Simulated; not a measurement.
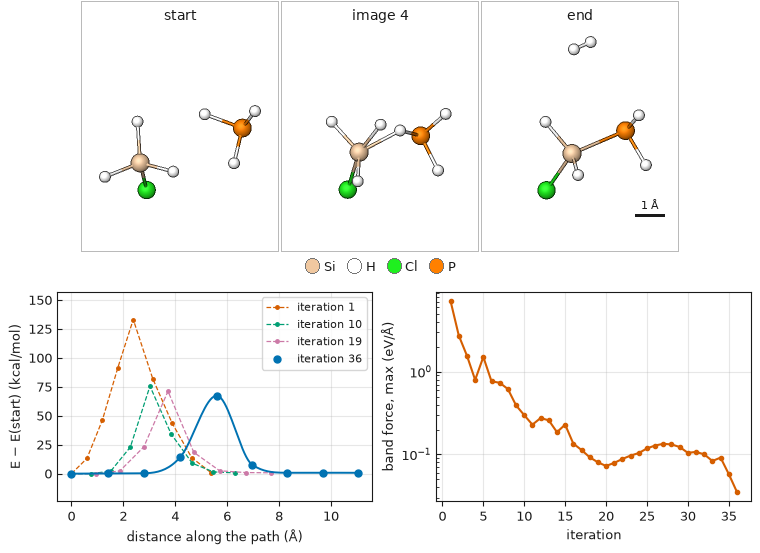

A nudged-elastic-band calculation for SiPH6Cl, made up at the start of SiH3Cl and PH₃. Images are numbered from 0 (start) to 8 (end). The plot follows the band through its iterations. The picture is a ball-and-stick view, seen from a free direction.

Level of theory: RKS B3LYP-D4/6-31G*. Run with 7 movable images; climbing image; force threshold 0.05 eV/Å; iteration limit 60; starting path through a guess of the saddle point.

### How did the profile develop, and is the result final?

The result is final at these settings. The band converged in 36 iterations. The largest component of the band force went from 7.1 to 0.035 eV/Å. The climbing image converged on the top of the path. Its vibrational analysis gives one imaginary mode (1326i cm⁻¹), as a transition state must have. The first iteration put the highest image at 133.2 kcal/mol. The highest point, image 4, lies 67.4 kcal/mol above the start and 66.6 kcal/mol above the end; the end is at +0.8 kcal/mol relative to the start.

Limits of the set-up: the start holds two separate molecules, 2.8 Å apart at their closest, whose relative position is a soft coordinate.

The run took 11 min on 1 thread of Arm Neoverse V2, with other jobs on the host, peak memory 0.14 GiB.
